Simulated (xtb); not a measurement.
**Single-point calculation, with input and output: C2Cl2F2**

System: C2Cl2F2, SMILES FC(Cl)=C(F)Cl.
Method: GFN2-xTB, ddCOSMO solvent dmf (xtb 6.7.1).

The geometry comes from this level: PBE0-D4/def2-TZVP.

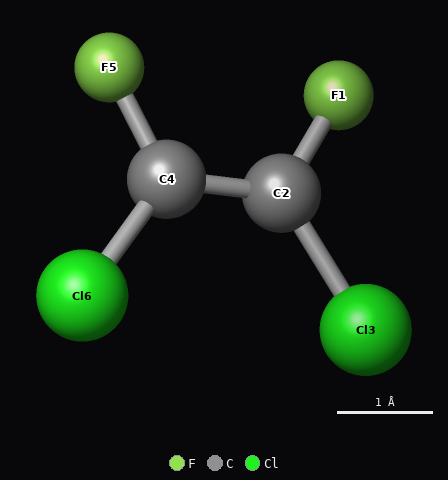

The structure as given in the input (ball-and-stick view, seen at a tilt; atoms are numbered from 1 in the order of the input).

### The input (coord)
```
$coord
      0.513816533286     -3.282076333250     -0.742851339590  f
      0.545563932179     -1.072419575725      0.424054542366  c
      2.118194013093     -1.048231081330      3.204975507365  cl
     -0.606035168167      0.909525183782     -0.605468250330  c
     -1.784279406872      0.672364555142     -2.796416719221  f
     -0.721119489157      3.837655813890      0.667451267218  cl
$end
```

Run as:
```bash
xtb coord --gfn2 --chrg 0 --cosmo dmf --sp | tee run.log
```

### Log
```
* xtb version 6.7.1
   ID    Z sym.   atoms
    1    9 f      1, 5
    2    6 c      2, 4
    3   17 cl     3, 6

           -------------------------------------------------
          |                Calculation Setup                |
           -------------------------------------------------

          program call               : xtb coord --gfn2 --chrg 0 --cosmo dmf --sp
          coordinate file            : coord
          omp threads                :                     1

           -------------------------------------------------
          |                 G F N 2 - x T B                 |
           -------------------------------------------------

      * Hamiltonian:
        H0-scaling (s, p, d)           1.850000    2.230000    2.230000
        zeta-weighting                 0.500000
      * Dispersion:
        s8                             2.700000
        a1                             0.520000
        a2                             5.000000
        s9                             5.000000
      * Repulsion:
        kExp                           1.500000    1.000000
        rExp                           1.000000
      * Coulomb:
        alpha                          2.000000
        third order                    shell-resolved
        anisotropic                    true
        a3                             3.000000
        a5                             4.000000
        cn-shift                       1.200000
        cn-exp                         4.000000
        max-rad                        5.000000

      * Solvation model:               COSMO
        Solvent                        dmf
        Parameter file                 internal GFN2-xTB/ALPB+COSMO
        Dielectric constant                3.7000E+01
        Reference state                gsolv [1 M gas/solution]
        Free energy shift                  0.0000E+00 Eh       0.0000E+00 kcal/mol
        Temperature                        2.9815E+02 K
        Density                            9.5000E-01 kg/L
        Solvent mass                       7.3100E+01 g/mol
        vdW Radii scaling                  1.0000E+00
        Surface tension                    1.0000E-05 Eh       1.5569E+01 dyn/cm
        Grid points                               230 per atom

          ...................................................
          :                      SETUP                      :
          :.................................................:
          :  # basis functions                  36          :
          :  # atomic orbitals                  34          :
          :  # shells                           14          :
          :  # electrons                        36          :
          :  max. iterations                   250          :
          :  Hamiltonian                  GFN2-xTB          :
          :  restarted?                      false          :
          :  GBSA solvation                   true          :
          :  PC potential                    false          :
          :  electronic temp.          300.0000000     K    :
          :  accuracy                    1.0000000          :
          :  -> integral cutoff          0.2500000E+02      :
          :  -> integral neglect         0.1000000E-07      :
          :  -> SCF convergence          0.1000000E-05 Eh   :
          :  -> wf. convergence          0.1000000E-03 e    :
          :  Broyden damping             0.4000000          :
          :  net charge                          0          :
          :  unpaired electrons                  0          :
          ...................................................

 iter      E             dE          RMSdq      gap      omega  full diag
   1    -22.8830611 -0.228831E+02  0.522E+00    4.61       0.0  T
   2    -22.9046887 -0.216276E-01  0.291E+00    4.14       1.0  T
   3    -22.9042280  0.460659E-03  0.108E+00    4.26       1.0  T
   4    -22.9048270 -0.599042E-03  0.137E-01    4.20       1.0  T
   5    -22.9048571 -0.300376E-04  0.577E-02    4.20       1.0  T
   6    -22.9048429  0.142014E-04  0.435E-02    4.20       1.0  T
   7    -22.9048148  0.280800E-04  0.257E-02    4.20       1.6  T
   8    -22.9048100  0.479830E-05  0.116E-02    4.20       3.5  T
   9    -22.9048311 -0.210948E-04  0.192E-03    4.20      21.2  T
  10    -22.9048307  0.435618E-06  0.103E-03    4.20      39.5  T
  11    -22.9048300  0.693452E-06  0.396E-04    4.20     103.0  T
  12    -22.9048300 -0.347177E-07  0.189E-05    4.20    2154.5  T

   *** convergence criteria satisfied after 12 iterations ***

         #    Occupation            Energy/Eh            Energy/eV
      -------------------------------------------------------------
         1        2.0000           -1.0954955             -29.8099
       ...           ...                  ...                  ...
        12        2.0000           -0.5401879             -14.6993
        13        2.0000           -0.5173504             -14.0778
        14        2.0000           -0.5073453             -13.8056
        15        2.0000           -0.4836902             -13.1619
        16        2.0000           -0.4708042             -12.8112
        17        2.0000           -0.4672594             -12.7148
        18        2.0000           -0.4265985             -11.6083 (HOMO)
        19                         -0.2721462              -7.4055 (LUMO)
        20                         -0.1866927              -5.0802
        21                         -0.1800207              -4.8986
        22                         -0.0514091              -1.3989
        23                         -0.0361089              -0.9826
       ...                                ...                  ...
        34                          0.5356048              14.5745
      -------------------------------------------------------------
                  HL-Gap            0.1544523 Eh            4.2029 eV
             Fermi-level           -0.3493724 Eh           -9.5069 eV

 SCC (total)                   0 d,  0 h,  0 min,  0.042 sec
 SCC setup                      ...        0 min,  0.000 sec (  0.687%)
 Dispersion                     ...        0 min,  0.000 sec (  0.052%)
 classical contributions        ...        0 min,  0.000 sec (  0.024%)
 integral evaluation            ...        0 min,  0.001 sec (  2.508%)
 iterations                     ...        0 min,  0.035 sec ( 84.797%)
 molecular gradient             ...        0 min,  0.003 sec (  8.122%)
 printout                       ...        0 min,  0.002 sec (  3.786%)

         :::::::::::::::::::::::::::::::::::::::::::::::::::::
         ::                     SUMMARY                     ::
         :::::::::::::::::::::::::::::::::::::::::::::::::::::
         :: total energy             -22.815310969045 Eh    ::
         :: total w/o Gsasa/hb       -22.802323248335 Eh    ::
         :: gradient norm              0.024919468205 Eh/a0 ::
         :: HOMO-LUMO gap              4.202861042769 eV    ::
         ::.................................................::
         :: SCC energy               -22.904829089912 Eh    ::
         :: -> isotropic ES            0.024655325681 Eh    ::
         :: -> anisotropic ES          0.003005057162 Eh    ::
         :: -> anisotropic XC         -0.008974187041 Eh    ::
         :: -> dispersion             -0.004551618238 Eh    ::
         :: -> Gsolv                  -0.014783374745 Eh    ::
         ::    -> Gelec               -0.001795654034 Eh    ::
         ::    -> Gsasa               -0.012987720710 Eh    ::
         ::    -> Ghb                  0.000000000000 Eh    ::
         ::    -> Gshift               0.000000000000 Eh    ::
         :: repulsion energy           0.089518120867 Eh    ::
         :: add. restraining           0.000000000000 Eh    ::
         :: total charge              -0.000000000000 e     ::
         :::::::::::::::::::::::::::::::::::::::::::::::::::::

           -------------------------------------------------
          |                Property Printout                |
           -------------------------------------------------

    * Orbital Energies and Occupations

         #    Occupation            Energy/Eh            Energy/eV
      -------------------------------------------------------------
         1        2.0000           -1.0954955             -29.8099
       ...           ...                  ...                  ...
         6        2.0000           -0.6459936             -17.5784
         7        2.0000           -0.6197711             -16.8648
         8        2.0000           -0.6094672             -16.5844
         9        2.0000           -0.6082051             -16.5501
        10        2.0000           -0.5773361             -15.7101
        11        2.0000           -0.5739864             -15.6190
        12        2.0000           -0.5401879             -14.6993
        13        2.0000           -0.5173504             -14.0778
        14        2.0000           -0.5073453             -13.8056
        15        2.0000           -0.4836902             -13.1619
        16        2.0000           -0.4708042             -12.8112
        17        2.0000           -0.4672594             -12.7148
        18        2.0000           -0.4265985             -11.6083 (HOMO)
        19                         -0.2721462              -7.4055 (LUMO)
        20                         -0.1866927              -5.0802
        21                         -0.1800207              -4.8986
        22                         -0.0514091              -1.3989
        23                         -0.0361089              -0.9826
        24                         -0.0254664              -0.6930
        25                         -0.0253700              -0.6904
        26                         -0.0252770              -0.6878
        27                         -0.0251433              -0.6842
        28                         -0.0180618              -0.4915
        29                         -0.0065209              -0.1774
       ...                                ...                  ...
        34                          0.5356048              14.5745
      -------------------------------------------------------------
                  HL-Gap            0.1544523 Eh            4.2029 eV
             Fermi-level           -0.3493724 Eh           -9.5069 eV

     #   Z          covCN         q      C6AA      α(0)
     1   9 f        0.818    -0.163    10.853     3.892
     2   6 c        2.703     0.219    23.378     7.914
     3  17 cl       0.969    -0.056   100.917    15.369
     4   6 c        2.703     0.219    23.377     7.914
     5   9 f        0.818    -0.163    10.853     3.892
     6  17 cl       0.969    -0.056   100.922    15.369

 Mol. C6AA /au·bohr⁶  :       1307.393327
 Mol. C8AA /au·bohr⁸  :      43342.617985
 Mol. α(0) /au        :         54.349306

Wiberg/Mayer (AO) data.
largest (>0.10) Wiberg bond orders for each atom

 ---------------------------------------------------------------------------
     #   Z sym  total        # sym  WBO       # sym  WBO       # sym  WBO
 ---------------------------------------------------------------------------
     1   9 f    1.158 --     2 c    0.996
     2   6 c    3.859 --     4 c    1.659     3 cl   1.032     1 f    0.996
     3  17 cl   1.213 --     2 c    1.032
     4   6 c    3.859 --     2 c    1.659     6 cl   1.032     5 f    0.996
     5   9 f    1.158 --     4 c    0.996
     6  17 cl   1.213 --     4 c    1.032
 ---------------------------------------------------------------------------

Topologies differ in total number of bonds
Writing topology from bond orders to xtbtopo.mol

molecular dipole:
                 x           y           z       tot (Debye)
 q only:        0.115       0.231       0.317
   full:        0.192       0.388       0.533       1.747
molecular quadrupole (traceless):
                xx          xy          yy          xz          yz          zz
 q only:        1.368       0.752      -1.014      -1.459      -0.399      -0.354
  q+dip:        2.112       0.265      -0.962      -2.085      -1.712      -1.150
   full:        1.792       0.629      -1.091      -1.844      -0.959      -0.700

           -------------------------------------------------
          | TOTAL ENERGY              -22.815310969045 Eh   |
          | GRADIENT NORM               0.024919468205 Eh/α |
          | HOMO-LUMO GAP               4.202861042769 eV   |
           -------------------------------------------------

------------------------------------------------------------------------
------------------------------------------------------------------------
 total:
 *  cpu-time:     0 d,  0 h,  0 min,  0.049 sec
 * ratio c/w:     1.000 speedup
 SCF:
 *  cpu-time:     0 d,  0 h,  0 min,  0.042 sec
 * ratio c/w:     1.000 speedup
```

### Standard error
```
normal termination of xtb
```

### Summary

- outcome: converged
- electrons treated: 36
- total energy: −22.815311 hartree
- dispersion energy: −0.004552 hartree
- solvation energy: −0.014783 hartree
- basis functions: 36
- HOMO: −11.61 eV
- LUMO: −7.41 eV
- dipole moment: 1.75 D
- hardware: 1 thread of Intel Xeon (Sapphire Rapids), 64 GiB of memory available, shared host
- peak memory: 0.075 GiB
